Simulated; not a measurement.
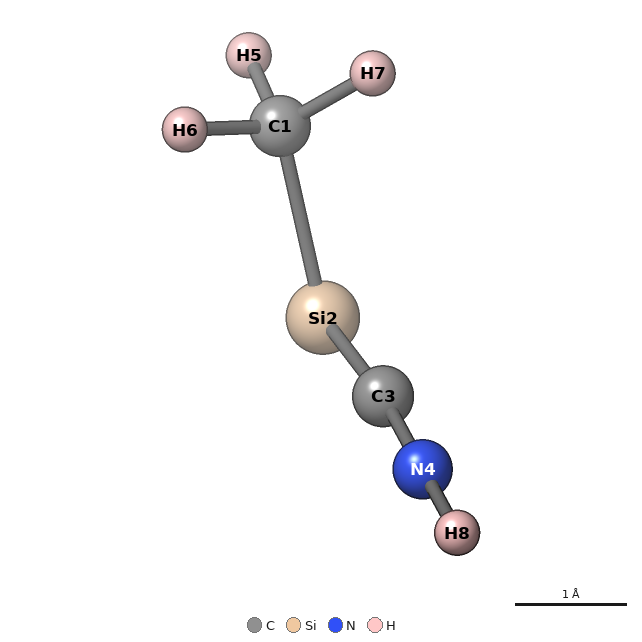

Orthographic view. Distant atoms are faded towards the background colour. Charge +1, singlet. Computed geometry: PBE-D4/def2-SVP optimisation. No frequency run is at hand to confirm it as a minimum.

Write a Z-matrix (Å, degrees) in the order of the atom numbers, with these reference atoms: 2 to 1; 3 to 2, 1; 4 to 3, 1, 2; 5 to 1, 2, 3; 6 to 1, 5, 2; 7 to 1, 5, 6; 8 to 4, 7, 1.

```
C  
Si   1   1.880
C    2   2.020   1    95.0
N    3   1.169   1   153.9   2  -179.9
H    1   1.109   2   109.3   3   176.7
H    1   1.117   5   108.3   2  -119.9
H    1   1.114   5   109.4   6  -115.0
H    4   1.023   7   148.0   1  -152.3
```

Time and hardware: the calculation behind this (8 atoms in its input) took 15 s of wall time on 2 threads of AMD EPYC 7R43. The host was shared, so the time is rough. The program was a development build.
